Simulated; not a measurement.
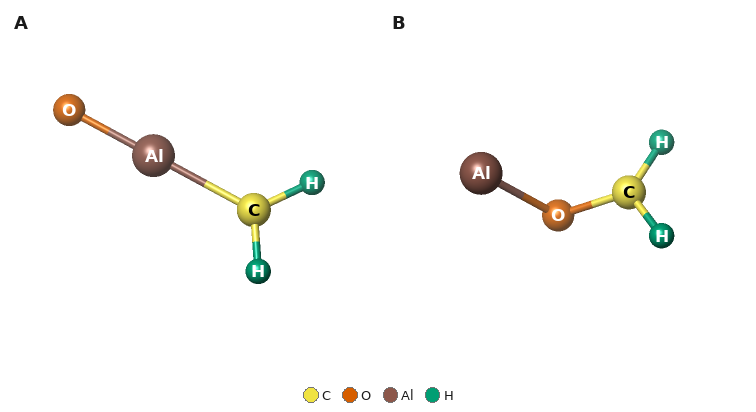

2 stationary structures of one formula. Charge 0, doublet. Geometries: PBE0-D4/def2-TZVP. Electronic energies: UHF-CCSD(T) (frozen core)/def2-TZVPP, without zero-point energy. No frequency run is at hand to confirm each as a minimum.

Which is lowest in energy, and by how much?

B is lowest (Cs); A lies 0.743 eV above it.

Give E(B) − E(A) in eV at these levels too: r2SCAN-D4/def2-TZVPP; B3LYP-D4/def2-TZVPP; PBE0-D4/def2-TZVPP; PBE0-D4/def2-TZVP; PBE-D4/def2-TZVPP; ωB97M-V/def2-TZVPP; UHF-CCSD(T) (frozen core)/def2-TZVPP.

```csv
level,E(B) − E(A) (eV)
r2SCAN-D4/def2-TZVPP,−0.604
B3LYP-D4/def2-TZVPP,−0.821
PBE0-D4/def2-TZVPP,−0.911
PBE0-D4/def2-TZVP,−0.916
PBE-D4/def2-TZVPP,−0.744
ωB97M-V/def2-TZVPP,−0.940
UHF-CCSD(T) (frozen core)/def2-TZVPP,−0.743
```

Cost: 14 timed runs behind this (inputs of 5 atoms) took 1.9 to 28 s of wall time each (median 5.8 s), on 2 threads of Arm Neoverse V2. The hosts were shared, so the times are rough. The program was a development build.
